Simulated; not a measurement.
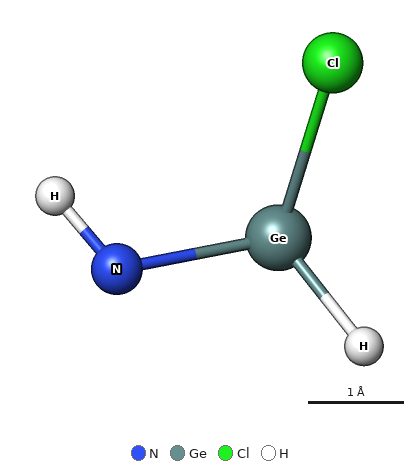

*The starting structure (ball-and-stick view, seen at a tilt). Sticks mark near contacts.*

Bond lengths as drawn: Cl–Ge 2.17 Å, Ge–H 1.56 Å, Ge–N 1.84 Å and H–N 1.01 Å.

**GeNH₂Cl: geometry relaxation**

System: GeNH₂Cl.
Method: r2SCAN/def2-SVP, RKS.

Figures and captions count atoms from 1; the log counts them from 0 in places.

**Input**
```yaml
crystal:
  periodic: [false, false, false]
  atoms:
    - {symbol: N, position_ang: [-0.446300, 0.317900, -0.788300]}
    - {symbol: Ge, position_ang: [0.075400, -0.151000, 0.908100]}
    - {symbol: Cl, position_ang: [1.243000, -1.956900, 0.623300]}
    - {symbol: H, position_ang: [-0.888700, -0.414300, -1.327200]}
    - {symbol: H, position_ang: [1.043200, 0.969100, 1.399300]}
basis:
  gaussian:
    orbitals: def2-SVP
hamiltonian:
  xc: {name: r2SCAN}
relax: {}
```

Run as:
```bash
dft run in.yaml --threads 1 --pin off --max-ram 3480MiB --events-out events.jsonl --progress --plain --runs-dir runs
```

**Output**
```
The last accepted step is kept in runs//last_step.txt (removed where the run ends without a failure and the disk answers)
Functional definition: r2SCAN
  name "r2SCAN"
  parameter k0 = 0.174
  parameter k1 = 0.065
  parameter a1 = 4.9479
  exchange = r2scan_x(k0 = k0, k1 = k1, a1 = a1)
  correlation = r2scan_c
834 factors; their error is unknown
mean field evaluation 1: about -70534.8096 eV, gradient 7.2e1 eV
mean field evaluation 2: about -70413.6400 eV, gradient 1.6e2 eV
mean field evaluation 4: about -70545.1426 eV, gradient 3.0e1 eV
mean field evaluation 8: about -70548.1859 eV, gradient 1.6e-1 eV
mean field evaluation 16: about -70548.1328 eV, gradient 1.1e-3 eV
mean field -70548.13278621 eV, -2592.5960606512 hartree, gradient 3.4e-5 eV, S^2 0.000000; 1 other end points of the search recorded, 0 dependent functions left out
the calculation of the forces begins
reference -70548.13279349 eV, -2592.5960609189 hartree; 29, 29 occupied and 45, 45 virtual orbitals, 834 factors
relax step   1: F+E_penalty+E_count = -70548.13278621 eV  Δ(F+E_penalty+E_count) = +0.000e0 eV  max|allowed force component| = 3.768e0 eV/Å  Δτ_max = 0.0000 Å  (45 SCF iters, accepted)
these checks for a lower state are left out or cut short: starts, cluster_reference, orbital_swaps, neighbouring_geometries, increment
834 factors; their error is unknown
mean field evaluation 32: about -70548.7218 eV, gradient 2.1e-5 eV
mean field -70548.72184174 eV, -2592.6177080428 hartree, gradient 2.1e-5 eV, S^2 0.000000; 0 other end points of the search recorded, 0 dependent functions left out
the calculation of the forces begins
reference -70548.72184912 eV, -2592.6177083139 hartree; 29, 29 occupied and 45, 45 virtual orbitals, 834 factors
relax step   2: F+E_penalty+E_count = -70548.72184174 eV  Δ(F+E_penalty+E_count) = -5.891e-1 eV  max|allowed force component| = 2.674e0 eV/Å  Δτ_max = 0.1949 Å  (37 SCF iters, accepted)
these checks for a lower state are left out or cut short: starts, cluster_reference, orbital_swaps, neighbouring_geometries, increment
834 factors; their error is unknown
mean field -70548.91872383 eV, -2592.6249433262 hartree, gradient 1.0e-5 eV, S^2 0.000000; 0 other end points of the search recorded, 0 dependent functions left out
the calculation of the forces begins
reference -70548.91873119 eV, -2592.6249435967 hartree; 29, 29 occupied and 45, 45 virtual orbitals, 834 factors
relax step   3: F+E_penalty+E_count = -70548.91872383 eV  Δ(F+E_penalty+E_count) = -1.969e-1 eV  max|allowed force component| = 1.799e0 eV/Å  Δτ_max = 0.1923 Å  (37 SCF iters, accepted)
these checks for a lower state are left out or cut short: starts, cluster_reference, orbital_swaps, neighbouring_geometries, increment
834 factors; their error is unknown
mean field -70549.19589833 eV, -2592.6351293011 hartree, gradient 2.0e-5 eV, S^2 0.000000; 0 other end points of the search recorded, 0 dependent functions left out
the calculation of the forces begins
reference -70549.19590577 eV, -2592.6351295746 hartree; 29, 29 occupied and 45, 45 virtual orbitals, 834 factors
relax step   4: F+E_penalty+E_count = -70549.19589833 eV  Δ(F+E_penalty+E_count) = -2.772e-1 eV  max|allowed force component| = 4.982e-1 eV/Å  Δτ_max = 0.1997 Å  (35 SCF iters, accepted)
these checks for a lower state are left out or cut short: starts, cluster_reference, orbital_swaps, neighbouring_geometries, increment
834 factors; their error is unknown
mean field -70549.19957375 eV, -2592.6352643703 hartree, gradient 9.7e-6 eV, S^2 0.000000; 0 other end points of the search recorded, 0 dependent functions left out
the calculation of the forces begins
reference -70549.19958118 eV, -2592.6352646432 hartree; 29, 29 occupied and 45, 45 virtual orbitals, 834 factors
relax step   5: F+E_penalty+E_count = -70549.19957375 eV  Δ(F+E_penalty+E_count) = -3.675e-3 eV  max|allowed force component| = 2.502e-1 eV/Å  Δτ_max = 0.0474 Å  (31 SCF iters, accepted)
these checks for a lower state are left out or cut short: starts, cluster_reference, orbital_swaps, neighbouring_geometries, increment
834 factors; their error is unknown
mean field -70549.20639986 eV, -2592.6355152253 hartree, gradient 8.5e-6 eV, S^2 0.000000; 0 other end points of the search recorded, 0 dependent functions left out
the calculation of the forces begins
reference -70549.20640728 eV, -2592.6355154978 hartree; 29, 29 occupied and 45, 45 virtual orbitals, 834 factors
relax step   6: F+E_penalty+E_count = -70549.20639986 eV  Δ(F+E_penalty+E_count) = -6.826e-3 eV  max|allowed force component| = 6.677e-2 eV/Å  Δτ_max = 0.0392 Å  (31 SCF iters, accepted)
these checks for a lower state are left out or cut short: starts, cluster_reference, orbital_swaps, neighbouring_geometries, increment
834 factors; their error is unknown
mean field evaluation 64: about -70549.2065 eV, gradient 1.6e-1 eV
mean field -70549.20656629 eV, -2592.6355213415 hartree, gradient 1.6e-5 eV, S^2 0.000000; 0 other end points of the search recorded, 0 dependent functions left out
the calculation of the forces begins
reference -70549.20657371 eV, -2592.6355216140 hartree; 29, 29 occupied and 45, 45 virtual orbitals, 834 factors
relax step   7: F+E_penalty+E_count = -70549.20656629 eV  Δ(F+E_penalty+E_count) = -1.664e-4 eV  max|allowed force component| = 2.027e-2 eV/Å  Δτ_max = 0.0029 Å  (23 SCF iters, accepted)
these checks for a lower state are left out or cut short: starts, cluster_reference, orbital_swaps, neighbouring_geometries, increment
834 factors; their error is unknown
mean field -70549.20662657 eV, -2592.6355235568 hartree, gradient 2.6e-5 eV, S^2 0.000000; 0 other end points of the search recorded, 0 dependent functions left out
the calculation of the forces begins
reference -70549.20663399 eV, -2592.6355238293 hartree; 29, 29 occupied and 45, 45 virtual orbitals, 834 factors
relax step   8: F+E_penalty+E_count = -70549.20662657 eV  Δ(F+E_penalty+E_count) = -6.028e-5 eV  max|allowed force component| = 1.174e-2 eV/Å  Δτ_max = 0.0038 Å  (24 SCF iters, accepted)
these checks for a lower state are left out or cut short: starts, cluster_reference, orbital_swaps, neighbouring_geometries, increment
834 factors; their error is unknown
mean field -70549.20663579 eV, -2592.6355238954 hartree, gradient 8.6e-6 eV, S^2 0.000000; 0 other end points of the search recorded, 0 dependent functions left out
the calculation of the forces begins
reference -70549.20664321 eV, -2592.6355241680 hartree; 29, 29 occupied and 45, 45 virtual orbitals, 834 factors
relax step   9: F+E_penalty+E_count = -70549.20663579 eV  Δ(F+E_penalty+E_count) = -9.215e-6 eV  max|allowed force component| = 3.727e-3 eV/Å  Δτ_max = 0.0029 Å  (25 SCF iters, accepted)
834 factors; their error is unknown
mean field evaluation 96: about -70549.2066 eV, gradient 7.6e-4 eV
```

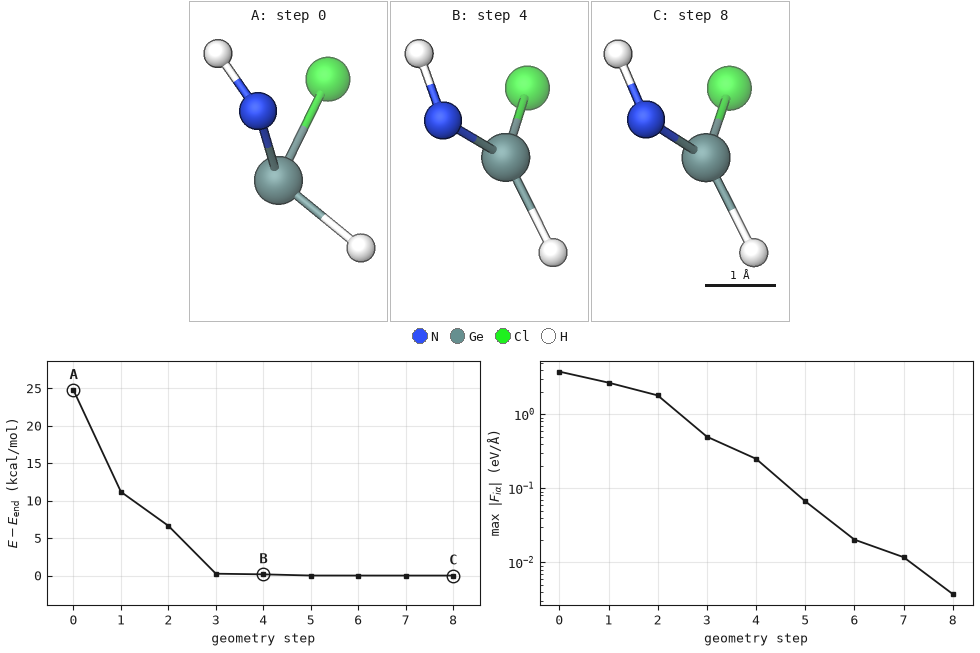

*Frames of the relaxation (ball-and-stick view, seen at a tilt) above the curves, on which the letters mark them (the first geometry is step 0 here and step 1 in the log).*

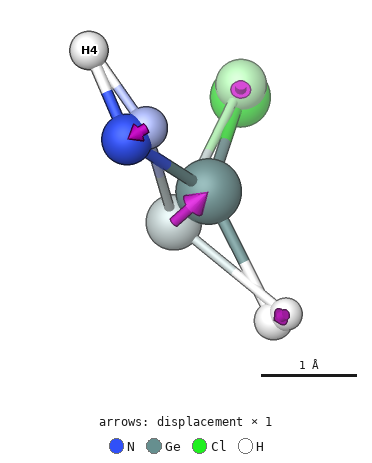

*Start (faint) and end (solid) with the displacements as pink arrows, at true length (ball-and-stick view, seen at a tilt). The two geometries are laid on each other by the best rigid fit.*

The atom that moves furthest after the best rigid fit is Ge2 (0.54 Å). Largest moves by element: Ge 0.54 Å, Cl 0.25 Å, N 0.24 Å, H 0.20 Å. Distances before and after: N1–Ge2 1.836 → 1.695 Å, Ge2–H5 1.560 → 1.521 Å, N1–H4 1.011 → 1.027 Å. Among the angles that change: N1–Ge2–Cl3 104.1° → 129.0°, N1–Ge2–H5 106.5° → 122.3°, Ge2–N1–H4 115.6° → 113.0°. The energy falls by 24.8 kcal/mol in 8 geometry steps. Largest force component: 3.8 eV/Å at the start, 0.0037 eV/Å at the end. (Atoms are counted from 1 in the order of the input.)

```
mean field -70549.20663579 eV, -2592.6355238954 hartree, gradient 8.6e-6 eV, S^2 0.000000; 1 other end points of the search recorded, 0 dependent functions left out
the calculation of the forces begins
reference -70549.20664321 eV, -2592.6355241680 hartree; 29, 29 occupied and 45, 45 virtual orbitals, 834 factors
Total energy: -70549.20664321 eV, -2592.6355241680 hartree
Atom 0 at    -0.671572     0.392740    -0.717603 Å, force     0.003317     0.000933    -0.003727 eV/Å
Atom 1 at     0.413547    -0.088705     0.491876 Å, force    -0.000893     0.000468     0.001897 eV/Å
Atom 2 at     1.275883    -2.043499     0.849780 Å, force     0.001008    -0.000574    -0.001055 eV/Å
Atom 3 at    -0.931599    -0.372843    -1.351612 Å, force    -0.002414    -0.000680     0.002630 eV/Å
Atom 4 at     0.940340     0.877107     1.542759 Å, force    -0.001018    -0.000146     0.000254 eV/Å
Dipole moment:     0.133318    -0.028307     0.158935 e Å
```

**Trajectory as extended XYZ (Å, eV, eV/Å), 9 frames, from step=1 to step=9**
```
5
Properties=species:S:1:pos:R:3:forces:R:3 step=1 energy=-70548.13279
N    -0.4463    0.3179   -0.7883   -0.0503   0.6532   3.1496
Ge    0.0754   -0.1510    0.9081    0.3640   0.9560  -3.7682
Cl    1.2430   -1.9569    0.6233    0.0255  -0.4926   0.7127
H    -0.8887   -0.4143   -1.3272   -0.0220  -0.8165  -0.4522
H     1.0432    0.9691    1.3993   -0.3172  -0.3001   0.3581
5
Properties=species:S:1:pos:R:3:forces:R:3 step=2 energy=-70548.72184
N    -0.6143    0.4051   -0.7418    0.3674  -1.3626   1.3942
Ge    0.1694   -0.1418    0.7779    0.0023   0.8827  -2.6740
Cl    1.2551   -2.0331    0.7051   -0.1685   0.0732   0.3569
H    -0.8232   -0.4323   -1.3565    0.1718   0.7758   0.6732
H     1.0395    0.9670    1.4305   -0.3730  -0.3691   0.2497
5
Properties=species:S:1:pos:R:3:forces:R:3 step=3 energy=-70548.91872
N    -0.7084    0.4499   -0.7518    1.2844  -1.7992   1.5046
Ge    0.2869   -0.1258    0.6265   -0.4292   1.0738  -1.7722
Cl    1.2703   -2.0973    0.7687   -0.3405   0.6102   0.0834
H    -0.8237   -0.4286   -1.3277   -0.1674   0.7621   0.2800
H     1.0015    0.9666    1.4995   -0.3473  -0.6470  -0.0958
5
Properties=species:S:1:pos:R:3:forces:R:3 step=4 energy=-70549.19590
N    -0.6636    0.3774   -0.7255    0.2761   0.1449   0.4362
Ge    0.4339   -0.0796    0.4995   -0.4982   0.2068  -0.4799
Cl    1.2599   -2.0372    0.8320    0.1404  -0.2065   0.0942
H    -0.9430   -0.3838   -1.3528    0.0817  -0.1219   0.0087
H     0.9394    0.8880    1.5619    0.0000  -0.0232  -0.0592
5
Properties=species:S:1:pos:R:3:forces:R:3 step=5 energy=-70549.19957
N    -0.6969    0.3780   -0.6918    0.1243   0.2502   0.0296
Ge    0.4235   -0.0894    0.4878   -0.0608   0.0877   0.0572
Cl    1.2629   -2.0458    0.8462    0.0864  -0.0811   0.0122
H    -0.9039   -0.3652   -1.3605   -0.1507  -0.2238  -0.1289
H     0.9410    0.8872    1.5335    0.0008  -0.0331   0.0299
5
Properties=species:S:1:pos:R:3:forces:R:3 step=6 energy=-70549.20640
N    -0.6715    0.3914   -0.7185   -0.0288   0.0105  -0.0395
Ge    0.4127   -0.0850    0.4925    0.0491   0.0052   0.0668
Cl    1.2708   -2.0434    0.8432    0.0043   0.0081   0.0072
H    -0.9279   -0.3790   -1.3489   -0.0006   0.0151   0.0100
H     0.9424    0.8808    1.5469   -0.0241  -0.0389  -0.0445
5
Properties=species:S:1:pos:R:3:forces:R:3 step=7 energy=-70549.20657
N    -0.6706    0.3922   -0.7185   -0.0141   0.0087  -0.0155
Ge    0.4131   -0.0860    0.4930    0.0181  -0.0055   0.0203
Cl    1.2721   -2.0436    0.8444    0.0043   0.0042   0.0072
H    -0.9288   -0.3775   -1.3484   -0.0030   0.0052  -0.0010
H     0.9408    0.8797    1.5447   -0.0053  -0.0126  -0.0110
5
Properties=species:S:1:pos:R:3:forces:R:3 step=8 energy=-70549.20663
N    -0.6702    0.3927   -0.7185   -0.0087   0.0048  -0.0076
Ge    0.4133   -0.0878    0.4925    0.0089   0.0025   0.0117
Cl    1.2744   -2.0436    0.8473    0.0028  -0.0008   0.0038
H    -0.9311   -0.3749   -1.3498   -0.0004   0.0015  -0.0012
H     0.9402    0.8784    1.5437   -0.0026  -0.0079  -0.0067
5
Properties=species:S:1:pos:R:3:forces:R:3 step=9 energy=-70549.20664
N    -0.6716    0.3927   -0.7176    0.0033   0.0009  -0.0037
Ge    0.4135   -0.0887    0.4919   -0.0009   0.0005   0.0019
Cl    1.2759   -2.0435    0.8498    0.0010  -0.0006  -0.0011
H    -0.9316   -0.3728   -1.3516   -0.0024  -0.0007   0.0026
H     0.9403    0.8771    1.5428   -0.0010  -0.0001   0.0003
```

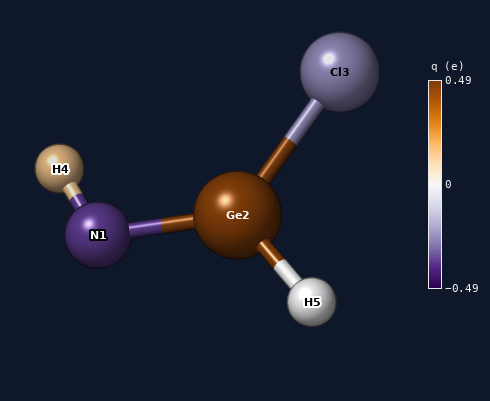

*Mulliken charges, as the colour of each atom (ball-and-stick view, seen at a tilt; atoms are numbered from 1 in the order of the input).*

By element: N −0.36, Ge +0.47, Cl −0.24 and H −0.01 to +0.15 e.

**Results in brief**

| quantity | value |
| --- | --- |
| outcome | converged |
| total energy | −2592.635524 hartree |
| basis functions | 74 |
| largest force | 0.005 eV/Å |
| SCF solution under orbital rotations | stable |
| dipole moment | 1.01 D |
| hardware | 1 thread of Arm Neoverse V2, 24 GiB of memory available, shared host |
| wall time | 32 s |
| peak memory | 0.14 GiB |
